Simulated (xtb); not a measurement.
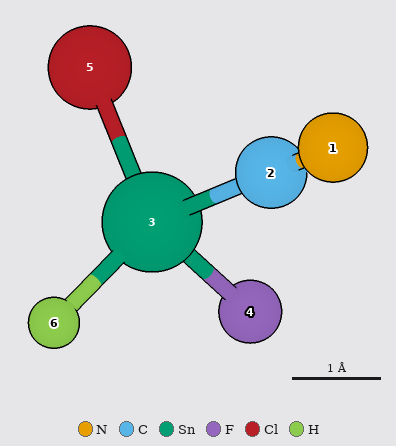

**Figure 1.** The input geometry (ball-and-stick view, seen at a tilt; atoms are numbered from 1 in the order of the input). Sticks mark near contacts. Bond lengths as drawn: Cl–Sn 2.28 Å, C–N 1.14 Å, C–Sn 2.14 Å, F–Sn 1.96 Å and H–Sn 1.72 Å.

## Run report: CHClFNSn, frequency calculation

CHClFNSn, SMILES N#[C][SnH]([F])[Cl], computed with GFN2-xTB (xtb 6.7.1).

The geometry was optimised with GFN2-xTB.

Input (struc.xyz):
```
6
start
N      1.86233000    -1.69144900     0.98636600
C      1.08687900    -0.95562500     0.58970700
Sn    -0.37583600     0.45088900    -0.10022700
F     -1.79389700    -0.69570800    -0.81264300
Cl     0.33324400     1.65108700    -1.90137500
H     -1.11272100     1.24079600     1.23817200
```

File detailed.inp:
```
$chrg 0
$spin 0
$hess
   sccacc=1
$end
```

Run on 1 thread of Intel Xeon @ 2.70GHz, 189 GiB of memory available, shared host.

Launch command:
```bash
xtb struc.xyz --hess -I detailed.inp --gfn 2 | tee run.log
```

The program's output:
```
* xtb version 6.7.1
   ID    Z sym.   atoms
    1    7 N      1
    2    6 C      2
    3   50 Sn     3
    4    9 F      4
    5   17 Cl     5
    6    1 H      6

           -------------------------------------------------
          |                Calculation Setup                |
           -------------------------------------------------

          program call               : xtb struc.xyz --hess -I detailed.inp --gfn 2
          coordinate file            : struc.xyz
          omp threads                :                     1

           -------------------------------------------------
          |                 G F N 2 - x T B                 |
           -------------------------------------------------

      * Hamiltonian:
        H0-scaling (s, p, d)           1.850000    2.230000    2.230000
        zeta-weighting                 0.500000
      * Dispersion:
        s8                             2.700000
        a1                             0.520000
        a2                             5.000000
        s9                             5.000000
      * Repulsion:
        kExp                           1.500000    1.000000
        rExp                           1.000000
      * Coulomb:
        alpha                          2.000000
        third order                    shell-resolved
        anisotropic                    true
        a3                             3.000000
        a5                             4.000000
        cn-shift                       1.200000
        cn-exp                         4.000000
        max-rad                        5.000000

          ...................................................
          :                      SETUP                      :
          :.................................................:
          :  # basis functions                  33          :
          :  # atomic orbitals                  31          :
          :  # shells                           13          :
          :  # electrons                        28          :
          :  max. iterations                   250          :
          :  Hamiltonian                  GFN2-xTB          :
          :  restarted?                      false          :
          :  GBSA solvation                  false          :
          :  PC potential                    false          :
          :  electronic temp.          300.0000000     K    :
          :  accuracy                    1.0000000          :
          :  -> integral cutoff          0.2500000E+02      :
          :  -> integral neglect         0.1000000E-07      :
          :  -> SCF convergence          0.1000000E-05 Eh   :
          :  -> wf. convergence          0.1000000E-03 e    :
          :  Broyden damping             0.4000000          :
          :  net charge                          0          :
          :  unpaired electrons                  0          :
          ...................................................

 iter      E             dE          RMSdq      gap      omega  full diag
   1    -15.1130317 -0.151130E+02  0.180E+01    2.34       0.0  T
   2    -14.7400025  0.373029E+00  0.183E+01    3.19       1.0  T
   3    -17.0004757 -0.226047E+01  0.507E+00    4.28       1.0  T
   4    -17.0550780 -0.546023E-01  0.288E+00    4.02       1.0  T
   5    -17.0512616  0.381645E-02  0.212E+00    3.82       1.0  T
   6    -17.0488176  0.244401E-02  0.138E+00    3.93       1.0  T
   7    -17.0591623 -0.103447E-01  0.347E-01    3.89       1.0  T
   8    -17.0592925 -0.130236E-03  0.214E-01    3.89       1.0  T
   9    -17.0592624  0.301106E-04  0.206E-01    3.91       1.0  T
  10    -17.0593977 -0.135239E-03  0.561E-02    3.90       1.0  T
  11    -17.0593843  0.133426E-04  0.697E-02    3.89       1.0  T
  12    -17.0593994 -0.150363E-04  0.492E-02    3.90       1.0  T
  13    -17.0594028 -0.345704E-05  0.108E-02    3.90       3.8  T
  14    -17.0594029 -0.556854E-07  0.141E-02    3.90       2.9  T
  15    -17.0594031 -0.258504E-06  0.715E-03    3.90       5.7  T
  16    -17.0594031 -0.445995E-08  0.736E-03    3.90       5.6  T
  17    -17.0594032 -0.873229E-07  0.862E-04    3.90      47.4  T
  18    -17.0594032 -0.155474E-08  0.392E-05    3.90    1040.2  T

   *** convergence criteria satisfied after 18 iterations ***

         #    Occupation            Energy/Eh            Energy/eV
      -------------------------------------------------------------
         1        2.0000           -1.0803929             -29.3990
       ...           ...                  ...                  ...
         8        2.0000           -0.4996474             -13.5961
         9        2.0000           -0.4958381             -13.4924
        10        2.0000           -0.4875061             -13.2657
        11        2.0000           -0.4791303             -13.0378
        12        2.0000           -0.4716941             -12.8355
        13        2.0000           -0.4672972             -12.7158
        14        2.0000           -0.4564902             -12.4217 (HOMO)
        15                         -0.3131104              -8.5202 (LUMO)
        16                         -0.2779394              -7.5631
        17                         -0.2737421              -7.4489
        18                         -0.1611451              -4.3850
        19                         -0.1412639              -3.8440
       ...                                ...                  ...
        31                          0.9449856              25.7144
      -------------------------------------------------------------
                  HL-Gap            0.1433798 Eh            3.9016 eV
             Fermi-level           -0.3848003 Eh          -10.4709 eV

 SCC (total)                   0 d,  0 h,  0 min,  0.012 sec
 SCC setup                      ...        0 min,  0.000 sec (  0.934%)
 Dispersion                     ...        0 min,  0.000 sec (  0.365%)
 classical contributions        ...        0 min,  0.000 sec (  0.154%)
 integral evaluation            ...        0 min,  0.002 sec ( 13.466%)
 iterations                     ...        0 min,  0.007 sec ( 60.360%)
 molecular gradient             ...        0 min,  0.003 sec ( 22.822%)
 printout                       ...        0 min,  0.000 sec (  1.793%)

         :::::::::::::::::::::::::::::::::::::::::::::::::::::
         ::                     SUMMARY                     ::
         :::::::::::::::::::::::::::::::::::::::::::::::::::::
         :: total energy             -16.943485690347 Eh    ::
         :: gradient norm              0.000075241276 Eh/a0 ::
         :: HOMO-LUMO gap              3.901564078628 eV    ::
         ::.................................................::
         :: SCC energy               -17.059398887943 Eh    ::
         :: -> isotropic ES            0.013018329255 Eh    ::
         :: -> anisotropic ES          0.000544553548 Eh    ::
         :: -> anisotropic XC          0.013540817844 Eh    ::
         :: -> dispersion             -0.004137368267 Eh    ::
         :: repulsion energy           0.115913197596 Eh    ::
         :: add. restraining           0.000000000000 Eh    ::
         :: total charge               0.000000000000 e     ::
         :::::::::::::::::::::::::::::::::::::::::::::::::::::

           -------------------------------------------------
          |                Numerical Hessian                |
           -------------------------------------------------
step length          :   0.00500
SCC accuracy         :   1.00000
Hessian scale factor :   1.00000
frozen atoms in %    :   0.00000    0
RMS gradient         :   0.00008
estimated CPU  time      0.00 min

writing file <hessian>.

 projected vibrational frequencies (cm⁻¹)
eigval :       -0.00    -0.00     0.00     0.00     0.00     0.00
eigval :       67.11    93.21   115.27   261.29   271.14   301.52
eigval :      369.76   402.57   418.00   474.08  1393.63  2338.50
           -------------------------------------------------
          |                Property Printout                |
           -------------------------------------------------

    * Orbital Energies and Occupations

         #    Occupation            Energy/Eh            Energy/eV
      -------------------------------------------------------------
         1        2.0000           -1.0803929             -29.3990
         2        2.0000           -0.8601475             -23.4058
         3        2.0000           -0.7555960             -20.5608
         4        2.0000           -0.6865869             -18.6830
         5        2.0000           -0.5452607             -14.8373
         6        2.0000           -0.5309027             -14.4466
         7        2.0000           -0.5302059             -14.4276
         8        2.0000           -0.4996474             -13.5961
         9        2.0000           -0.4958380             -13.4924
        10        2.0000           -0.4875060             -13.2657
        11        2.0000           -0.4791302             -13.0378
        12        2.0000           -0.4716942             -12.8355
        13        2.0000           -0.4672973             -12.7158
        14        2.0000           -0.4564902             -12.4217 (HOMO)
        15                         -0.3131104              -8.5202 (LUMO)
        16                         -0.2779394              -7.5631
        17                         -0.2737420              -7.4489
        18                         -0.1611451              -4.3850
        19                         -0.1412640              -3.8440
        20                         -0.1101913              -2.9985
        21                         -0.0619848              -1.6867
        22                         -0.0542555              -1.4764
        23                         -0.0120031              -0.3266
        24                         -0.0115735              -0.3149
        25                         -0.0079409              -0.2161
       ...                                ...                  ...
        31                          0.9449856              25.7144
      -------------------------------------------------------------
                  HL-Gap            0.1433798 Eh            3.9016 eV
             Fermi-level           -0.3848003 Eh          -10.4709 eV

     #   Z          covCN         q      C6AA      α(0)
     1   7 N        0.914    -0.120    23.604     7.025
     2   6 C        1.792     0.060    29.695     8.807
     3  50 Sn       3.324     0.396   329.960    33.950
     4   9 F        0.707    -0.310    12.447     4.166
     5  17 Cl       0.810    -0.092   101.922    15.444
     6   1 H        0.922     0.066     2.126     2.280

 Mol. C6AA /au·bohr⁶  :       1867.857496
 Mol. C8AA /au·bohr⁸  :     114525.755896
 Mol. α(0) /au        :         71.672543

Wiberg/Mayer (AO) data.
largest (>0.10) Wiberg bond orders for each atom

 ---------------------------------------------------------------------------
     #   Z sym  total        # sym  WBO       # sym  WBO       # sym  WBO
 ---------------------------------------------------------------------------
     1   7 N    3.138 --     2 C    2.945
     2   6 C    3.862 --     1 N    2.945     3 Sn   0.595     6 H    0.140
                             5 Cl   0.110
     3  50 Sn   3.115 --     5 Cl   1.001     4 F    0.873     2 C    0.595
                             6 H    0.563
     4   9 F    1.150 --     3 Sn   0.873     6 H    0.100
     5  17 Cl   1.383 --     3 Sn   1.001     6 H    0.149     2 C    0.110
     6   1 H    0.996 --     3 Sn   0.563     5 Cl   0.149     2 C    0.140
                             4 F    0.100
 ---------------------------------------------------------------------------

Topologies differ in total number of bonds
Writing topology from bond orders to xtbtopo.mol

molecular dipole:
                 x           y           z       tot (Debye)
 q only:        0.271       0.890       0.730
   full:        0.120       1.313       0.490       3.576
molecular quadrupole (traceless):
                xx          xy          yy          xz          yz          zz
Molecule has no symmetry elements
It seems to be the C1 point group
 q only:       -2.491      -1.498       1.300      -3.496       1.958       1.191
  q+dip:       -4.164      -1.121       0.972      -4.998       1.774       3.192
   full:       -4.098       0.006       1.097      -5.163       2.579       3.000

           -------------------------------------------------
          |               Frequency Printout                |
           -------------------------------------------------
 projected vibrational frequencies (cm⁻¹)
eigval :       -0.00    -0.00     0.00     0.00     0.00     0.00
eigval :       67.11    93.21   115.27   261.29   271.14   301.52
eigval :      369.76   402.57   418.00   474.08  1393.63  2338.50
 reduced masses (amu)
   1: 44.14   2: 42.81   3: 56.03   4: 78.40   5: 74.05   6: 26.25   7: 36.16   8: 37.93
   9: 35.22  10: 13.35  11: 13.11  12: 39.12  13: 42.97  14: 17.18  15: 24.06  16:  4.42
  17:  2.46  18: 12.90
 IR intensities (km·mol⁻¹)
   1:  1.95   2:  1.63   3:  0.22   4:  0.69   5:  0.19   6:  0.65   7:  5.13   8: 18.17
   9: 12.05  10:  3.61  11:  0.46  12: 11.18  13: 34.69  14: 31.67  15:155.51  16:125.03
  17:456.59  18:115.64
 Raman intensities (Ä⁴*amu⁻¹)
   1:  0.00   2:  0.00   3:  0.00   4:  0.00   5:  0.00   6:  0.00   7:  0.00   8:  0.00
   9:  0.00  10:  0.00  11:  0.00  12:  0.00  13:  0.00  14:  0.00  15:  0.00  16:  0.00
  17:  0.00  18:  0.00
 output can be read by thermo (or use thermo option).
 writing <g98.out> molden fake output.
 recommended (thermochemical) frequency scaling factor: 1.0
           -------------------------------------------------
          |             Thermodynamic Functions             |
           -------------------------------------------------

c1  symmetry found (for desy threshold:  0.10E+00) used in thermo

          ...................................................
          :                      SETUP                      :
          :.................................................:
          :  # frequencies                          12      :
          :  # imaginary freq.                       0      :
          :  linear?                             false      :
          :  only rotor calc.                    false      :
          :  symmetry                               c1      :
          :  rotational number                       1      :
          :  scaling factor                  1.0000000      :
          :  rotor cutoff                   50.0000000 cm⁻¹ :
          :  imag. cutoff                  -20.0000000 cm⁻¹ :
          :.................................................:

    mode    ω/cm⁻¹     T·S(HO)/kcal·mol⁻¹    T·S(FR)/kcal·mol⁻¹   T·S(vib)
   ------------------------------------------------------------------------
       1     67.11    -1.26303 ( 76.45%)    -0.96909 ( 23.55%)    -1.19381
       2     93.21    -1.07082 ( 92.35%)    -0.87186 (  7.65%)    -1.05561
       3    115.27    -0.94756 ( 96.58%)    -0.80896 (  3.42%)    -0.94282
       4    261.29    -0.49288 ( 99.87%)    -0.56661 (  0.13%)    -0.49298
       5    271.14    -0.47374 ( 99.88%)    -0.55566 (  0.12%)    -0.47383
   ------------------------------------------------------------------------

   temp. (K)  partition function   enthalpy   heat capacity  entropy
                                   cal/mol     cal/K/mol   cal/K/mol   J/K/mol
 298.15  VIB   105.                 3006.130     16.513     19.037
         ROT  0.346E+06              888.752      2.981     28.329
         INT  0.364E+08             3894.882     19.493     47.366
         TR   0.274E+28             1481.254      4.968     41.768
         TOT                        5376.1359    24.4616    89.1344   372.9383

       T/K    H(0)-H(T)+PV         H(T)/Eh          T*S/Eh         G(T)/Eh
   ------------------------------------------------------------------------
    298.15    0.856742E-02    0.233894E-01    0.423506E-01   -0.189613E-01
   ------------------------------------------------------------------------

         :::::::::::::::::::::::::::::::::::::::::::::::::::::
         ::                  THERMODYNAMIC                  ::
         :::::::::::::::::::::::::::::::::::::::::::::::::::::
         :: total free energy         -16.962446947559 Eh   ::
         ::.................................................::
         :: total energy              -16.943485690346 Eh   ::
         :: zero point energy           0.014821946906 Eh   ::
         :: G(RRHO) w/o ZPVE           -0.033783204118 Eh   ::
         :: G(RRHO) contrib.           -0.018961257213 Eh   ::
         :::::::::::::::::::::::::::::::::::::::::::::::::::::

           -------------------------------------------------
          | TOTAL ENERGY              -16.943485690346 Eh   |
          | TOTAL ENTHALPY            -16.920096325534 Eh   |
          | TOTAL FREE ENERGY         -16.962446947559 Eh   |
          | GRADIENT NORM               0.000075313731 Eh/α |
          | HOMO-LUMO GAP               3.901564183384 eV   |
           -------------------------------------------------

------------------------------------------------------------------------
------------------------------------------------------------------------
 total:
 *  cpu-time:     0 d,  0 h,  0 min,  0.270 sec
 * ratio c/w:     1.000 speedup
 SCF:
 *  cpu-time:     0 d,  0 h,  0 min,  0.012 sec
 * ratio c/w:     0.998 speedup
 analytical hessian:
 *  cpu-time:     0 d,  0 h,  0 min,  0.242 sec
 * ratio c/w:     1.000 speedup
```

File vibspectrum:
```
$vibrational spectrum
#  mode     symmetry     wave number   IR intensity    selection rules
#                         cm**(-1)      (km*mol⁻¹)        IR
     1                      -0.00         0.00000          -
     2                      -0.00         0.00000          -
     3                       0.00         0.00000          -
     4                       0.00         0.00000          -
     5                       0.00         0.00000          -
     6                       0.00         0.00000          -
     7        a             67.11         5.13048         YES
     8        a             93.21        18.17356         YES
     9        a            115.27        12.04807         YES
    10        a            261.29         3.61254         YES
    11        a            271.14         0.46022         YES
    12        a            301.52        11.17760         YES
    13        a            369.76        34.68728         YES
    14        a            402.57        31.66698         YES
    15        a            418.00       155.50974         YES
    16        a            474.08       125.02732         YES
    17        a           1393.63       456.59260         YES
    18        a           2338.50       115.63616         YES
$end
```

Standard error:
```
normal termination of xtb
```

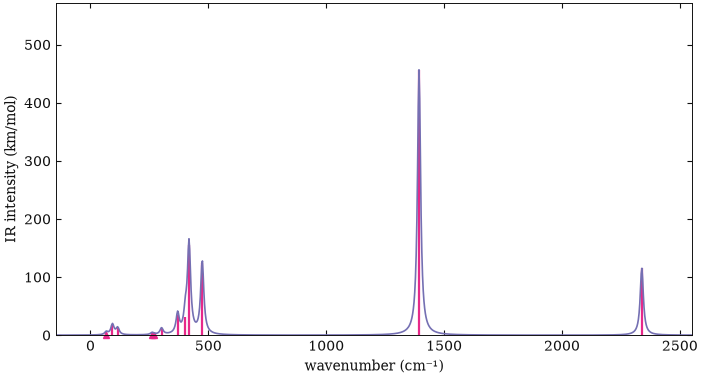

**Figure 2.** Harmonic infrared spectrum, unscaled: sticks (degenerate modes added up, dark ones marked on the axis) with a Lorentzian envelope of 16 cm⁻¹ full width, scaled to the tallest stick. 12 modes from 67 to 2338 cm⁻¹, none imaginary. The strongest line is at 1394 cm⁻¹ (457 km/mol). All modes, in cm⁻¹ (km/mol): 67 (5.1), 93 (18.2), 115 (12.0), 261 (3.6), 271 (0.5), 302 (11.2), 370 (35), 403 (32), 418 (156), 474 (125), 1394 (457), 2338 (116).

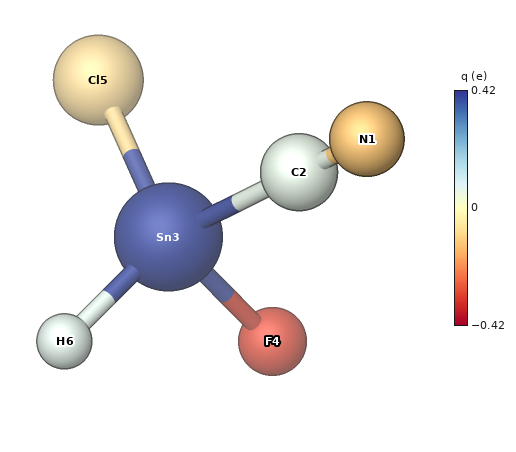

**Figure 3.** Mulliken charges, as the colour of each atom (ball-and-stick view, seen at a tilt; atoms are numbered from 1 in the order of the input). By element: N −0.12, C +0.06, Sn +0.40, F −0.31, Cl −0.09 and H +0.07 e.

Results in brief:

- outcome: converged
- electrons treated: 28
- total energy: −16.943486 hartree
- dispersion energy: −0.004137 hartree
- basis functions: 33
- HOMO: −12.42 eV
- LUMO: −8.52 eV
- zero-point energy: 0.014822 hartree
- dipole moment: 3.57 D
- wavenumbers, lowest and highest: 67 and 2338 cm⁻¹
- peak memory: 0.071 GiB

Notes:

Settings chosen away from the usual ones: method = gfn2-xtb; task = frequencies; x = {"hess_scc_accuracy": 1}; geo = {"prev": "A"}.
